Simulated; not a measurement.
Run report: YbPd$_{3}$B, single-point calculation

YbPd$_{3}$B (5 atoms in the cell), computed with DFT PBEsol, scalar-relativistic, plane waves, PAW, no spin polarisation.

The structure was built on a prototype by a generator; it need not be a known phase.

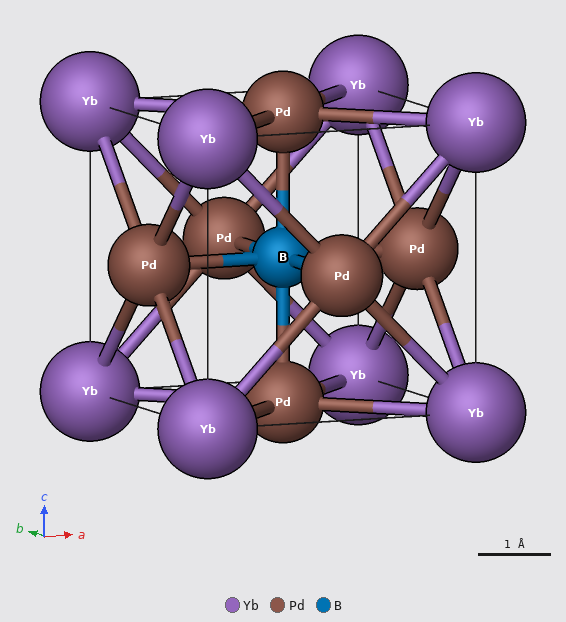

Fig. 1: The input geometry (ball-and-stick view of the cell of the calculation, seen slightly off an axis).

Summary

- outcome: converged
- space group (tolerance 0.01 Å): Pm-3m (221)
- electrons treated: 81
- free energy: −34551.5967 eV
- Fermi energy: 20.419 eV
- gap on the k-point mesh: none (metallic)
- pressure: 19.07 GPa
- largest force (length of the vector): under 0.001 eV/Å
- hardware: 8 threads of Arm Neoverse V1, 24 GiB of memory available, shared host
- wall time: 1.3 s (CPU time 4 s)
- peak memory: 0.45 GiB

The cell is under a pressure of 19.1 GPa at this level, so it is not at its equilibrium volume.

Input
```yaml
crystal:
  lattice:
    - [4.1015793, 0.0, 0.0]
    - [0.0, 4.1015793, 0.0]
    - [0.0, 0.0, 4.1015793]
  atoms:
    - { symbol: Yb, position: [0.0, 0.0, 0.0] }
    - { symbol: Pd, position: [0.0, 0.5, 0.5] }
    - { symbol: Pd, position: [0.5, 0.0, 0.5] }
    - { symbol: Pd, position: [0.5, 0.5, 0.0] }
    - { symbol: B, position: [0.5, 0.5, 0.5] }
basis:
  ecutwfc: 420
kpoints:
  mp_grid: { grid: [4, 4, 4] }
hamiltonian:
  xc: pbesol
scf:
  occupations: { method: gaussian, width: 0.1 }
output:
  forces: true
  stress: true
  eigenvalues: true
```

Run as:
```bash
dft run input.yaml --threads 8 --pin off --max-ram 14336MiB --backend cpu --events-out ev --progress --plain --runs-dir out
```

What the program printed
```
Engine: dft, aarch64-unknown-linux-gnu
Pseudopotentials: kind: paw
Pseudopotential: Yb, paw, valence charge 24, recommended cutoff 420 eV (normal), Yb.paw
Pseudopotential: Pd, paw, valence charge 18, recommended cutoff 420 eV (normal), Pd.paw
Pseudopotential: B, paw, valence charge 3, recommended cutoff 420 eV (normal), B.paw
Functional definition: PBEsol
  exchange = pbesol_x
  correlation = pbesol_c
Crystal: 5 atoms, lattice volume = 69.001 Å³
Basis set: ecut = 420 eV, 1357 PW (Γ), exchange–correlation on 60×60×60 points (8 copies of the dense FFT grid, shifted against one another)
Bands: 49, of which v1, the nominal top of the filled ones, is band 41 counted from 1 (40 counted from 0)
Symmetry: 48 space group operations
Space group: Pm-3m (ITA 221), of the structure as read, at distance tolerance 4.1e-5 Å
k-points: 10 of 64
Non-local potential: Yb, projectors of the file, l = 0: 3, l = 1: 2, l = 2: 2, l = 3: 3
Non-local potential: Pd, projectors of the file, l = 0: 2, l = 1: 2, l = 2: 2, l = 3: 1
Non-local potential: B, projectors of the file, l = 0: 2, l = 1: 2, l = 2: 1
PAW form: soft (Blöchl's): semilocal exchange-correlation on the pseudo side does not see the compensation charge
PAW frozen core: Yb, regenerated for the run's functional, and the local potential with it (the file was generated under x = pbe(κ = 0.804, μ = 0.2195149727645171), c = pbe(β = 0.06672455060314922))
PAW frozen core: Pd, regenerated for the run's functional, and the local potential with it (the file was generated under x = pbe(κ = 0.804, μ = 0.2195149727645171), c = pbe(β = 0.06672455060314922))
PAW frozen core: B, regenerated for the run's functional, and the local potential with it (the file was generated under x = pbe(κ = 0.804, μ = 0.2195149727645171), c = pbe(β = 0.06672455060314922))
PAW one-centre angular grid: Yb, 590 points (default); XC on 64 Gauss nodes
PAW one-centre angular grid: Pd, 590 points (default); XC on 64 Gauss nodes
PAW one-centre angular grid: B, 110 points (default); XC on 64 Gauss nodes
Initial density: superposition of atomic densities (neutral atoms: chi_scale 0, normalization atom), corrected by the library's trained network
Initial wavefunctions: pseudopotential atomic-orbital guess
Functional: x = pbesol(κ = 0.804, μ = 0.12345679012345678), c = pbesol(β = 0.046)
SCF iter   1: F=—  HF=-34551.635680 eV  |F-HF|=—  |Δ(HF+E_count)|=         —  Δρ=1.98e-2  dr2=3.75e-1  ethr=1.77e-3  ⟨swp⟩=6.8  Hψ=1964  notcnv=0  defer=2
preconditioner: auto → Resta (q_TF=auto, 2.802 Å⁻¹)  ε∞=13.4  [insulator: Δε(μ)=0.150 eV  Ē_g=9.433 eV  σ=0.100 eV  W_gap=0.53  n_scr=26 (ndim 8)  ℏωp=33.2 eV  f_vac=0.000  D(μ)=5.81/eV (n_scr^D=80)  ε∞_Penn≈13.4]
SCF iter   2: F=—  HF=-34551.601664 eV  |F-HF|=—  |Δ(HF+E_count)|=   3.40e-2  Δρ=6.10e-3  dr2=4.37e-2  ethr=4.63e-4  ⟨swp⟩=2.0  Hψ=793  notcnv=0  defer=1
SCF iter   3: F=—  HF=-34551.597039 eV  |F-HF|=—  |Δ(HF+E_count)|=   4.62e-3  Δρ=2.04e-3  dr2=2.02e-3  ethr=5.40e-5  ⟨swp⟩=1.9  Hψ=547  notcnv=0  defer=1
SCF iter   4: F=—  HF=-34551.596703 eV  |F-HF|=—  |Δ(HF+E_count)|=   3.36e-4  Δρ=4.94e-4  dr2=1.86e-4  ethr=2.50e-6  ⟨swp⟩=2.0  Hψ=837  notcnv=0  defer=1
SCF iter   5: F=—  HF=-34551.596651 eV  |F-HF|=—  |Δ(HF+E_count)|=   5.25e-5  Δρ=2.35e-4  dr2=4.17e-5  ethr=2.30e-7  ⟨swp⟩=2.8  Hψ=883  notcnv=0
automatic band count: iteration 5 solves 48 bands in place of 49: the levels show a gap, and the empty bands left out lie too high to hold charge; the band table lists the bands solved (type scf.n_extra_bands for more)
SCF iter   6: F=—  HF=-34551.596695 eV  |F-HF|=—  |Δ(HF+E_count)|=   4.38e-5  Δρ=7.80e-5  dr2=5.06e-6  ethr=5.15e-8  ⟨swp⟩=2.0  Hψ=605  notcnv=0
SCF iter   7: F=—  HF=-34551.596694 eV  |F-HF|=—  |Δ(HF+E_count)|=   5.89e-7  Δρ=6.89e-5  dr2=3.94e-6  ethr=6.24e-9  ⟨swp⟩=2.0  Hψ=859  notcnv=0
SCF iter   8: F=—  HF=-34551.596694 eV  |F-HF|=—  |Δ(HF+E_count)|=   6.93e-8  Δρ=3.18e-5  dr2=6.71e-7  ethr=4.86e-9  ⟨swp⟩=2.0  Hψ=627  notcnv=0
SCF iter   9: F=-34551.596694 eV  HF=-34551.596694 eV  |F-HF|=2.92e-9  |Δ(HF+E_count)|=   1.20e-8  Δρ=2.38e-6  dr2=3.09e-9  ethr=1.23e-10  ⟨swp⟩=7.1  Hψ=2213  notcnv=0
SCF 1 converged in 9 iterations: F = -34551.596694 eV  dr2 = 3.09e-9
  greatest PAW one-centre occupation: 0.999 electrons in one spin orbital (limit 2), on the Pd atom at site 1 (counted from 0), in its partial waves of l = 0
```

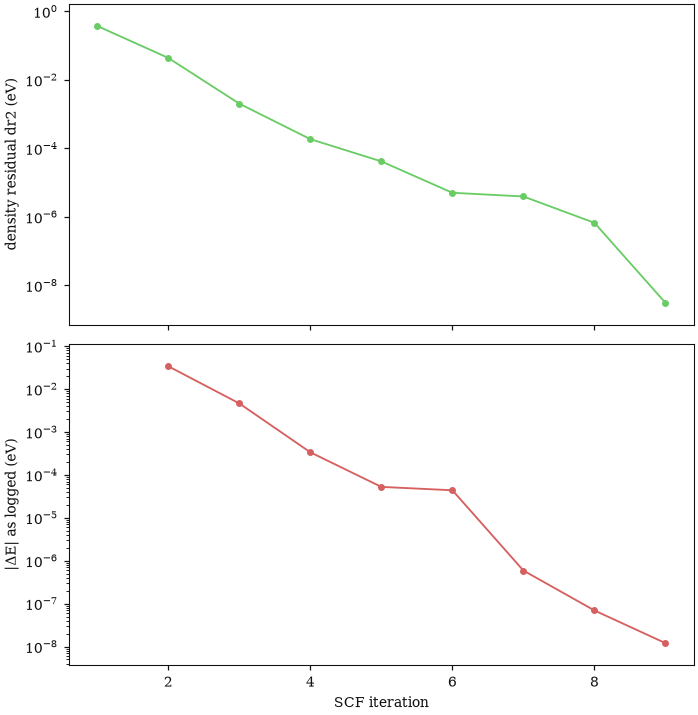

Fig. 2: Convergence of the self-consistent field: density residual dr2 and size of the energy change against the SCF iteration. The residual falls at every step.

```
SCF converged after 9 iterations
Free energy (F): -34551.596694 eV
Harris-Foulkes:  -34551.596694 eV  (|F-HF|=2.92e-9)
Internal energy: -34551.561328 eV  (E = F + TS)
E sigma→0 (E₀):  -34551.579011 eV
Entropy (-TS):   -0.035366 eV (-7.073 meV/atom)
Fermi energy:    20.419398 eV
--- Per-component energies (eV) ---
  E_band       = -184.909775
  E_kinetic    = 1965.216423
  E_local      = -10418.508989  (includes V_loc(G=0)·N_el)
  E_nonlocal   = 1211.743837
  E_hartree    = 4407.412602
  E_xc         = -707.181895
  E_vxc        = -887.752210  (∫ρ·V_xc dr)
  E_paw        = -18362.073613  (= ΣΔE_a)
  E_vpaw       = -870.435387  (= ΣTr[D̂ρ^β])
  E_aug_tail   = 0.000545  (compensation charges beyond the density's cutoff)
  E_ewald      = -12650.221714
  E_core_change = 2.051477  (= ΣΔE_core)
  E_smearing   = -0.035366  (= −TS)
  E_closure    = 0.000000  (closes the sum)
  Σ components = -34551.596694   (vs F -34551.596694, Δ=0.00e0)
--- Forces (eV/Å), atoms counted from 1 ---
  atom   1  Yb    -0.00000000     0.00000000     0.00000000
  atom   2  Pd     0.00000000    -0.00000000    -0.00000000
  atom   3  Pd     0.00000000    -0.00000000     0.00000000
  atom   4  Pd     0.00000000    -0.00000000    -0.00000000
  atom   5  B      0.00000000     0.00000000     0.00000000
  max |Σ_I F_I| component: 1.87e-28 eV/Å
--- Stress (GPa, compression-positive) ---
       19.071260       0.000000       0.000000
       -0.000000      19.071260       0.000000
        0.000000       0.000000      19.071260
  P = ⅓ Tr σ = 19.0713 GPa (190.713 kbar)
--- Band table (eV; the first three rows and the last of 10) ---
  k-point 0: bands = ["-65.0308", "-65.0024", "-65.0024", "-31.0832", "-31.0832", "-31.0832", "-30.7816", "-30.6447", "-30.6447", "-30.6447", "-30.6372", "-30.6372", "-30.6372", "-3.1608", "-3.1608", "-3.1608", "8.9032", "13.5579", "14.4137", "14.4137", "14.4137", "14.6990", "14.6990", "16.8391", "16.8391", "16.8391", "17.1322", "17.1322", "18.4956", "18.4956", "18.4956", "18.5972", "18.6051", "18.6051", "18.6051", "20.1042", "20.1042", "20.1042", "20.1476", "20.2250", "20.2250", "20.2250", "23.4080", "23.4080", "26.9475", "26.9475", "26.9475", "27.1677"]
  k-point 1: bands = ["-65.0272", "-65.0060", "-65.0024", "-31.0789", "-31.0789", "-31.0749", "-30.8224", "-30.6465", "-30.6465", "-30.6397", "-30.6397", "-30.6380", "-30.6111", "-3.2182", "-3.1666", "-3.1666", "9.3742", "14.1118", "14.5761", "14.6575", "14.6575", "14.9955", "15.1480", "15.3415", "16.6043", "16.6840", "16.6840", "17.1305", "17.2004", "17.2004", "18.1453", "18.2188", "18.6059", "20.0667", "20.0667", "20.1309", "20.1388", "20.1388", "20.1708", "20.2240", "20.4068", "20.4068", "23.2845", "24.3886", "24.9951", "24.9951", "26.4720", "26.7548"]
  k-point 2: bands = ["-65.0213", "-65.0119", "-65.0023", "-31.0746", "-31.0746", "-31.0653", "-30.8555", "-30.6497", "-30.6497", "-30.6408", "-30.6408", "-30.6387", "-30.5866", "-3.2745", "-3.1723", "-3.1723", "10.0478", "13.7553", "14.7835", "15.1486", "15.1547", "15.1547", "15.2634", "15.7981", "15.7981", "15.8439", "16.3266", "17.0232", "17.1622", "17.2645", "17.2645", "17.6878", "18.6067", "20.1608", "20.1688", "20.1688", "20.1922", "20.2155", "20.2155", "20.2157", "21.0001", "21.0001", "23.1193", "24.1536", "24.1536", "24.9604", "26.5860", "26.6173"]
  k-point 9: bands = ["-65.0118", "-65.0118", "-65.0118", "-31.2197", "-30.9868", "-30.9868", "-30.7777", "-30.7208", "-30.7208", "-30.7208", "-30.5809", "-30.5809", "-30.5809", "-3.2203", "-3.2203", "-3.2203", "12.4212", "12.4212", "12.4212", "13.3174", "14.7532", "15.8628", "15.8628", "15.8628", "16.1387", "16.1387", "16.1387", "17.3198", "17.3198", "18.4558", "18.4558", "18.4558", "20.0747", "20.0747", "20.0747", "20.1439", "20.1439", "20.1439", "20.1578", "21.0122", "21.0122", "21.0122", "21.2279", "21.2279", "21.2279", "26.8998", "26.8998", "28.1324"]
```
